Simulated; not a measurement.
# Formation energy of V_F in LiF

An F vacancy (V_F) in LiF (Fm3̄m), in a supercell of 64 atoms. The energies are r²SCAN results of an electronic-structure code. Formation energies are given with chemical potentials of the pure elements. For F this is the F-rich limit, where the defect costs the most; under Li-rich conditions every energy is 6.34 eV lower. The solid line is the lowest formation energy, dotted lines continue each charge state, and the slope is the charge.

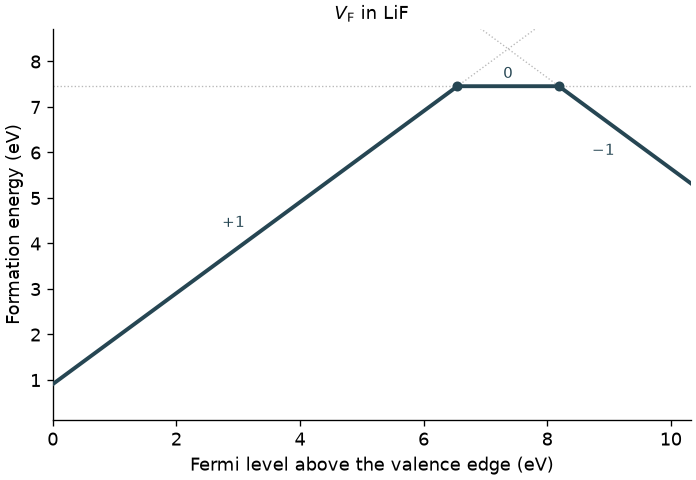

## Read from the plot

1. Which charge state is the lowest with the Fermi level 4.1 eV above the valence edge, and what does the defect cost there?
2. Where is the level ε(+1/0)?
3. Does it act as a donor or an acceptor when the Fermi level is in the middle of the gap?

## Answers

1. +1, at 5.01 eV.
2. 6.55 eV above the valence edge, which is 3.78 eV below the conduction edge.
3. As a donor: it is positively charged.

Charge states from +1 to −1 were run. Charged states carry corrections for the periodic images and the potential's zero, of up to 0.44 eV. The gap is 10.33 eV in r²SCAN, as a rule still less than the measured one.

Unless a measurement is named, the values are calculated.

Measured cost of this study's runs, whether or not they are used above, all on 4 threads of Arm Neoverse V2, shared host:

| run | level | formula | atoms | charge | k-mesh | cutoff | runs | wall time |
| --- | --- | --- | --- | --- | --- | --- | --- | --- |
| relaxation of atoms | r2SCAN, spin-polarised | Li32F31 | 63 | 0 | 1×1×1 | 500 eV | 1 | 65 s |
| relaxation of atoms | r2SCAN | Li32F31 | 63 | +1 | 1×1×1 | 500 eV | 1 | 33 s |
| relaxation of atoms | r2SCAN | Li32F31 | 63 | -1 | 1×1×1 | 500 eV | 1 | 27 s |
| SCF | r2SCAN | LiF | 8 | 0 | 2×2×2 | 500 eV | 1 | 0.46 s |
| SCF and fields at the nuclei, from a saved state | r2SCAN, spin-polarised | Li32F31 | 63 | 0 | 1×1×1 | 500 eV | 1 | 20 s |
| SCF, from a saved state | r2SCAN | Li32F31 | 63 | +1 | 1×1×1 | 500 eV | 1 | 3.7 s |
| SCF, from a saved state | r2SCAN, spin-polarised | Li32F31 | 63 | 0 | 1×1×1 | 500 eV | 2 | 18 to 19 s each |
| SCF, from a saved state | r2SCAN | Li32F31 | 63 | -1 | 1×1×1 | 500 eV | 1 | 3.7 s |
| SCF and bands | r2SCAN | LiF | 8 | 0 | 2×2×2 | 500 eV | 1 | 2 s |
| place-levels (post-processing) | r2SCAN | Li32F31 | 63 | 0 | – | – | 1 | 0.29 s |

Each time is that of one step. Some steps read the files of earlier runs, which need not all be listed here.
